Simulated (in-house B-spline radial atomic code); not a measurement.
System: Pt³²⁺ in [Kr] 4d10. All runs are linear response, non-relativistic, without spin-orbit coupling, computed with an in-house B-spline radial code. Wanted, and plotted below: the lowest ¹P (full response) and ³P (Tamm-Dancoff) excitations, 4d→4f, by B3LYP, CAM-B3LYP, HSE06, PBE, TDHF and wB97X.

The ¹P energy runs from 263.5 eV (TDHF) to 264.3 eV (PBE), the ³P energy from 209.2 eV (TDHF) to 210.4 eV (PBE). The gap between the two (full singlet less Tamm-Dancoff triplet) is smallest for wB97X (53.9 eV) and largest for TDHF (54.3 eV). Relativity, absent here, matters at this nuclear charge. Spin-orbit splitting, absent here, is large and would split and mix these terms.

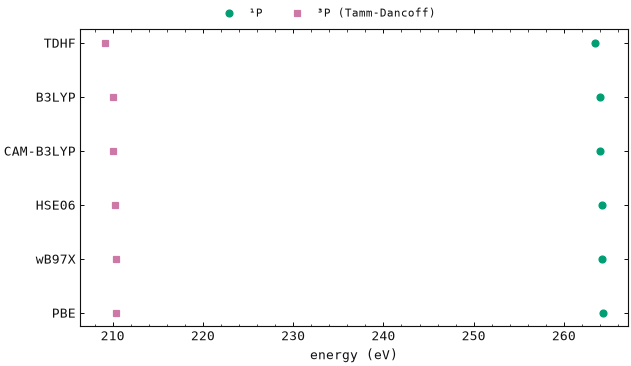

Time and hardware: 6 timed runs behind this needed 2.5 to 3.8 s of wall time each (median 3.6 s), on one thread of Arm Neoverse N1. The hosts were shared, so the times are rough.
